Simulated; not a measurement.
```xyz
9

Si    0.1824   -0.0211   -0.1533
H     0.1337    0.1399    1.3596
H     1.6230   -0.1512   -0.5611
H    -0.3525    1.2736   -0.7187
N    -0.6438   -1.5060   -0.5278
H    -1.6160   -1.5552   -0.2042
H    -0.5515   -1.8867   -1.4722
F    -2.4082   -0.2748    1.4747
H    -1.5163   -0.1480    1.7582
```

Method: RKS PBE/def2-SVP.

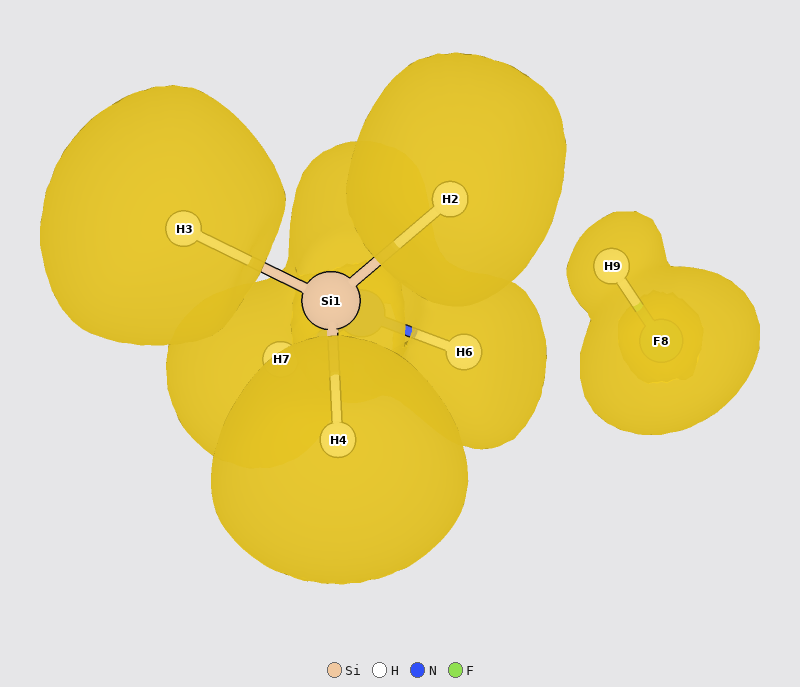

H5NSi···HF. Isosurface of the ELF at 0.75 (yellow), seen from one side. Only the valence region is drawn (cores and ρ < 0.01 e/Å³ removed).

Question: Where are the electrons localised?

Answer: The surface consists of three regions around hydrogen nuclei, one joined region spread over several atoms (F, H), in which their bonds and any lone pairs are merged and one joined region spread over several atoms (H, N), in which their bonds and any lone pairs are merged.

Values along some short contacts:
H2···H9 (1.72 Å): the ELF dips to about 0.15 between them. Si–N (1.74 Å): the ELF peaks at about 0.90 between the atoms; a shared but strongly polarised pair.

The PBE/def2-SVP relaxation behind this (9 atoms in its input) took 17 s of wall time on one thread of Arm Neoverse V1, with a peak memory of 0.13 GiB. The command was `dft run input.yaml --threads 1 --pin off --max-ram 2048MiB --backend cpu --events-out ev --progress --plain --runs-dir out`. The host was shared, and the program was a development build.
